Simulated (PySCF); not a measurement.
# Run report: C3H3F5S, NMR shielding calculation

The run: NMR shielding calculation of C3H3F5S. Method and program: GIAO wB97X/6-31G NMR shielding, non-relativistic, gas phase (PySCF 2.14.0).

Some settings of this run were made unusual or wrong on purpose. The geometry comes from this level: GFN2-xTB, altered. Figures and captions count atoms from 1; the log counts them from 0 in places.

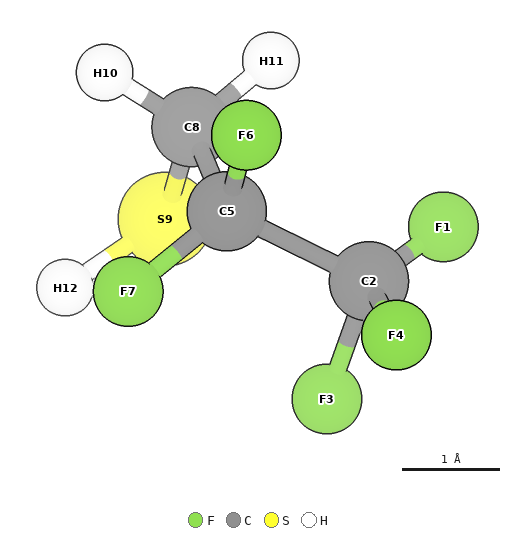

Figure 1. The input geometry (ball-and-stick view, seen at a tilt; atoms are numbered from 1 in the order of the input). Bond lengths as drawn: C–C 1.52 to 1.67 Å, C–F 1.07 to 1.43 Å, C–H 1.09 Å, C–S 1.82 Å and H–S 1.33 Å.

Input
```
{"job": {"kind": "nmr", "xc": "wB97X", "basis": "6-31G", "pop": true, "scf": {"max_cycle": 78}}, "charge": 0, "multiplicity": 1}
F     -1.642018    -0.268589    -1.245381
C     -1.433044     0.225760    -0.321719
F     -1.176039     1.636626    -0.354939
F     -2.468944     0.261124     0.667694
C     -0.152755    -0.295335     0.612789
F     -0.586258    -1.422350     1.231605
F      0.245876     0.539987     1.602732
C      1.004344    -0.640666    -0.312951
S      1.655323     0.800350    -1.217397
H      1.795784    -1.092678     0.287180
H      0.661599    -1.351577    -1.064792
H      2.045085     1.483074    -0.141764
```

The first line tells a small driver script what to run in PySCF; the rest is the geometry in Å.

Run on 1 CPU thread, shared host.

Launch command:
```bash
OMP_NUM_THREADS=1 python <driver script> task.json out
```

Output
```
final grid: 119512 points
cycle   1  E = -1012.6856503486  dE =  2.214e+00  |g| = 1.247e+00  |ddm| = 3.520e+00
cycle   2  E = -1012.6387896374  dE =  4.686e-02  |g| = 1.545e+00  |ddm| = 2.377e+00
cycle   3  E = -1013.0421949581  dE = -4.034e-01  |g| = 8.463e-02  |ddm| = 1.155e+00
cycle   4  E = -1013.0433760300  dE = -1.181e-03  |g| = 5.358e-02  |ddm| = 1.182e-01
cycle   5  E = -1013.0438488862  dE = -4.729e-04  |g| = 9.134e-03  |ddm| = 4.468e-02
cycle   6  E = -1013.0438718430  dE = -2.296e-05  |g| = 3.093e-03  |ddm| = 1.620e-02
cycle   7  E = -1013.0438745513  dE = -2.708e-06  |g| = 1.210e-03  |ddm| = 6.099e-03
cycle   8  E = -1013.0438748886  dE = -3.374e-07  |g| = 2.359e-04  |ddm| = 1.902e-03
cycle   9  E = -1013.0438749138  dE = -2.519e-08  |g| = 6.981e-05  |ddm| = 6.764e-04
cycle  10  E = -1013.0438749152  dE = -1.399e-09  |g| = 3.119e-05  |ddm| = 1.275e-04
cycle  11  E = -1013.0438749155  dE = -2.883e-10  |g| = 1.066e-05  |ddm| = 5.986e-05
converged SCF energy = -1013.0438749155

GIAO shielding tensors (ppm)
atom      isotropic    diamagn.    paramagn.     s11        s22        s33       span
  0 F      309.429     468.699    -159.270    223.740    324.624    379.923    156.184
  1 C       85.120     250.652    -165.532     74.216     80.473    100.672     26.456
  2 F      210.642     475.466    -264.824     81.621    181.173    369.132    287.511
  3 F      229.952     473.739    -243.787    102.490    190.405    396.961    294.471
  4 C       76.193     240.516    -164.322     63.549     74.429     90.603     27.054
  5 F      307.872     472.339    -164.467    231.950    334.774    356.893    124.943
  6 F      312.258     473.027    -160.769    224.866    340.175    371.733    146.867
  7 C      175.979     253.843     -77.864    153.887    176.852    197.198     43.311
  8 S      681.001    1053.453    -372.452    576.338    624.229    842.434    266.096
  9 H       30.036      30.131      -0.095     23.814     29.539     36.754     12.940
 10 H       30.800      30.213       0.587     26.087     29.488     36.824     10.738
 11 H       31.821      29.865       1.955     24.104     31.081     40.277     16.173
```

Outcome

| quantity | value |
| --- | --- |
| outcome | converged |
| total energy | −1013.043875 hartree |
| HOMO | −9.94 eV |
| LUMO | 2.80 eV |
| dipole moment | 2.77 D |
| isotropic shielding, F | 210.6 to 312.3 ppm |
| isotropic shielding, C | 76.2 to 176.0 ppm |
| isotropic shielding, S | 681.0 ppm |
| isotropic shielding, H | 30.0 to 31.8 ppm |
| wall time | 14 s |
| peak memory | 0.59 GiB |

Diagnosis

Some settings of this run were drawn to be unusual or wrong. It converged; results that depend on the unusual settings are not reference values.

Hardware used: one thread of Arm Neoverse V1. The machine was shared with other jobs.
